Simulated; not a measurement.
Input file:

```
crystal:
  periodic: [false, false, false]
  atoms:
    - {symbol: O, position_ang: [-0.344549, -0.669946, -2.990390]}
    - {symbol: C, position_ang: [-0.025711, 0.280381, -2.414137]}
    - {symbol: O, position_ang: [0.293465, 1.231902, -1.837985]}
    - {symbol: Ge, position_ang: [0.016920, -0.163855, 1.450841]}
    - {symbol: H, position_ang: [-0.151603, -0.928890, 2.770186]}
    - {symbol: H, position_ang: [1.476365, 0.278862, 1.292955]}
    - {symbol: H, position_ang: [-0.902989, 1.062707, 1.443191]}
    - {symbol: H, position_ang: [-0.361998, -1.091263, 0.285340]}
basis:
  gaussian: {orbitals: "def2-TZVPPD.json"}
hamiltonian: {xc: pbe0, dispersion: d4}
output: {orbitals: {seedname: orbitals}}
```

Launched as:

```sh
dft run in.yaml --threads 4 --pin off --events-out ev --progress --plain --max-ram 9574MiB
```

Geometry: PBE0-D4/def2-TZVP.

Level of theory: RKS PBE0-D4/def2-TZVPPD.

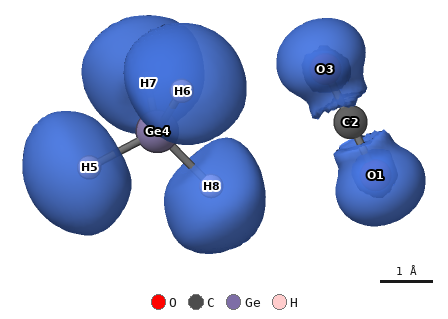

CO$_{2}$···GeH$_{4}$ (SMILES O=C=O.[GeH4]). Isosurface of the electron localisation function at 0.75 (blue), seen at a tilt. Only the valence region is drawn (cores and ρ < 0.01 e/Å³ removed).

What do the ELF domains correspond to?

At this value the surface marks out four regions around hydrogen nuclei and two regions on O in which the atom's valence shell and bonds are merged. Profiles from the grid: Ge4···O3 (3.58 Å): the ELF dips to about 0 between them: a weak contact between the two molecules. C–O (1.16 Å): the ELF peaks at about 0.85 between the atoms: a multiple bond.

The PBE0-D4/def2-TZVPPD run behind this (8 atoms in its input) needed 2.4 s on 4 threads of Arm Neoverse V2. The host was shared, so the time is rough. The program was a development build.
